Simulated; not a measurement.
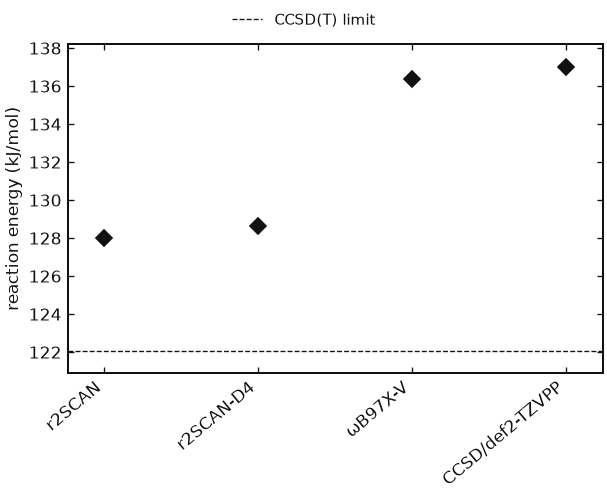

Electronic reaction energy of CH₅BrGe ([CH3][GeH2][Br]) → CH₃BrGe ([CH3][Ge][Br]) [singlet] + H₂ ([H][H]) (SMILES in brackets) at several levels (functionals in def2-TZVPP unless a basis is named), isolated molecules at PBE0-D4 triple-zeta geometries, minima by their frequencies, no zero-point or thermal terms. The line is frozen-core CCSD(T) at the basis limit (MP2 extrapolated from triple and quadruple zeta, plus CCSD(T) less MP2 in a smaller set). No dispersion term is added to r2SCAN. The distance of CCSD/def2-TZVPP to the limit includes basis error. The limit lies 12.4 kJ/mol from CCSD(T)/def2-TZVPP, so the line itself is uncertain by a part of that.

Question: What range do the values span, the line included?

Answer: From 122.1 kJ/mol (CCSD(T) limit) to 137.0 kJ/mol (CCSD/def2-TZVPP).

Question: Give the values.

Answer:
```csv
level,kJ/mol,less CCSD(T) limit
r2SCAN,128.0,5.9
r2SCAN-D4,128.6,6.5
ωB97X-V,136.4,14.3
CCSD/def2-TZVPP,137.0,14.9
CCSD(T) limit,122.1,0.0
```

Known limits of this run: no scalar relativity up to krypton; outer-core shells are correlated without core-valence functions, which makes the correlated values less sure.
